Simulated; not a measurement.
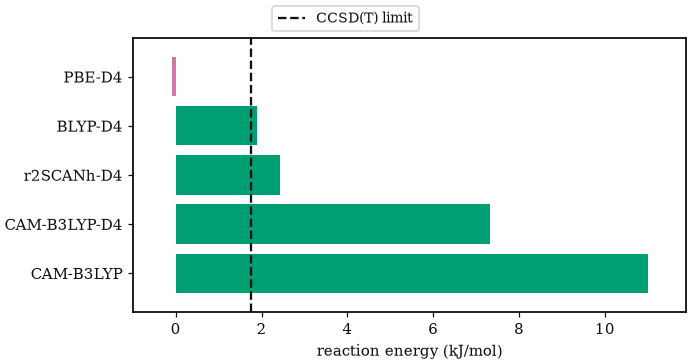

Electronic reaction energy of YNH₄O₂ ([NH2][Y]([OH])[OH]) + C₂H₇N (CNC) → C₂H₈NO₂Y (C[N](C)[Y]([OH])[OH]) + NH₃ (N) (SMILES in brackets) at several levels (functionals in def2-TZVPP unless a basis is named), isolated molecules at PBE0-D4 triple-zeta geometries, minima by their frequencies, no zero-point or thermal terms. The line is frozen-core CCSD(T) at the basis limit (MP2 extrapolated from triple and quadruple zeta, plus CCSD(T) less MP2 in a smaller set). No dispersion term is added to CAM-B3LYP. Core potentials past Kr.

Q: What range do the values span, the line included?

A: From −0.1 kJ/mol (PBE-D4) to 11.0 kJ/mol (CAM-B3LYP).

Q: What do zero-point energy and temperature add?

A: Zero-point change −4.0 kJ/mol; at 298.15 K and 1 bar the CCSD(T) limit plus thermal terms gives an enthalpy of reaction of 1.0 and a free energy of 4.8 kJ/mol (harmonic PBE0-D4 modes, ideal gas).

Note: outer-core shells are correlated without core-valence functions, which makes the correlated values less sure; one conformer of each flexible molecule.
